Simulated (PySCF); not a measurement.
```xyz
3
charge 0, multiplicity 1
O     1.3332    0.0936   -0.3661
H     1.5407   -0.8053   -0.1023
H     1.6122    0.1553   -1.2821
```

Work out the structure from the coordinates.

Formula H2O. The point group is C2v. Coordination: 1 O bent.

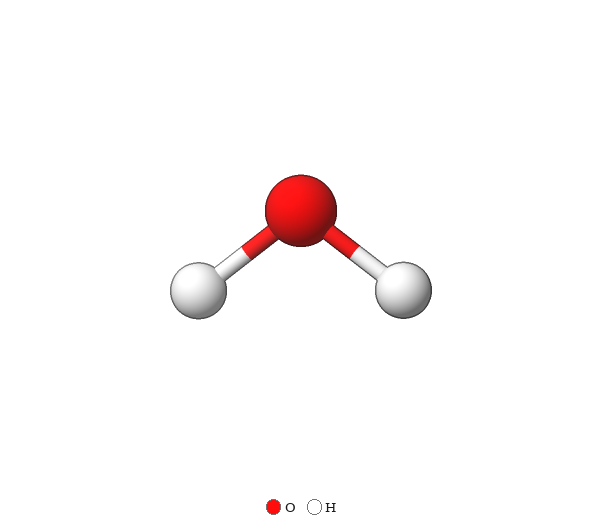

Source: calculation with PySCF.

Cost: the PBE0-D4/def2-TZVP vibrational analysis behind this (3 atoms in its input) took 9.7 s of wall time on 4 threads of AMD EPYC. The host was shared with other jobs.
